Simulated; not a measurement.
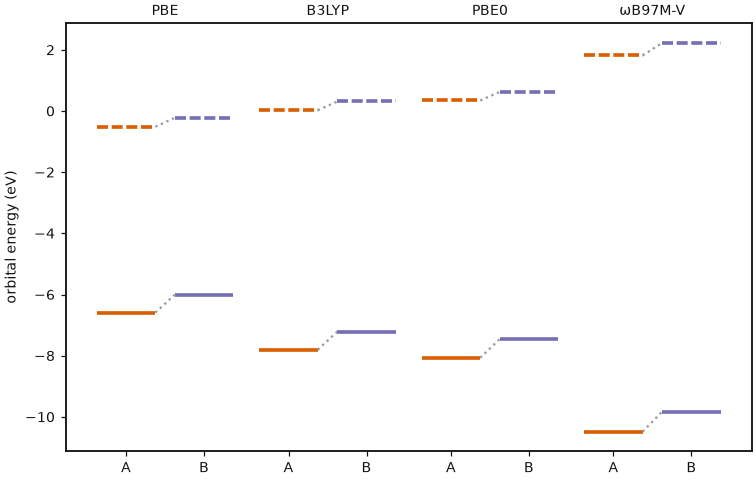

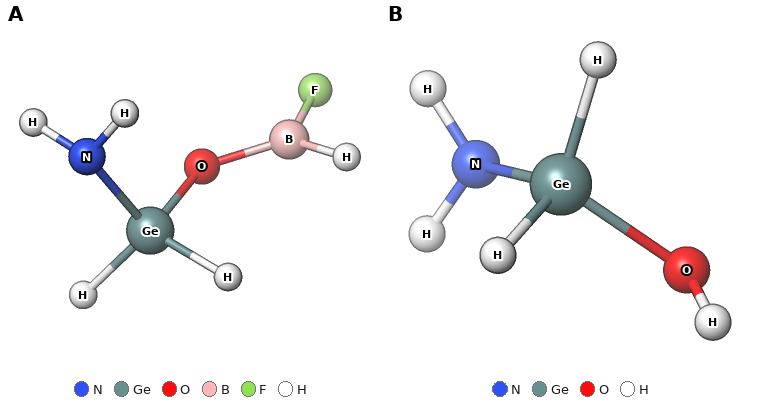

One change: A, BGeNH₅OF (SMILES [NH2][GeH2][O]BF), becomes B, GeNH₅O (SMILES [NH2][GeH2][OH]). BHF (bound through B) on O is replaced by H. HOMO (solid) and LUMO (dashed) computed in def2-TZVPP at PBE0-D4/def2-TZVP geometries, both minima by their frequencies, gas phase. Empty levels above zero depend strongly on the basis.

What does the change do to HOMO and LUMO?

PBE: the HOMO rises by 0.58 eV, the LUMO rises by 0.29 eV, and the separation goes from 6.07 to 5.78 eV. B3LYP: the HOMO rises by 0.59 eV, the LUMO rises by 0.29 eV, and the separation goes from 7.83 to 7.52 eV. PBE0: the HOMO rises by 0.61 eV, the LUMO rises by 0.28 eV, and the separation goes from 8.41 to 8.08 eV. ωB97M-V: the HOMO rises by 0.65 eV, the LUMO rises by 0.41 eV, and the separation goes from 12.30 to 12.06 eV.

Do the functionals agree on the effect?

They agree on the direction for both levels; the HOMO shift lies between 0.58 and 0.65 eV and the LUMO shift between 0.28 and 0.41 eV, while the separations themselves differ by up to 6.3 eV between functionals.

Caveats: one conformer of each flexible molecule.
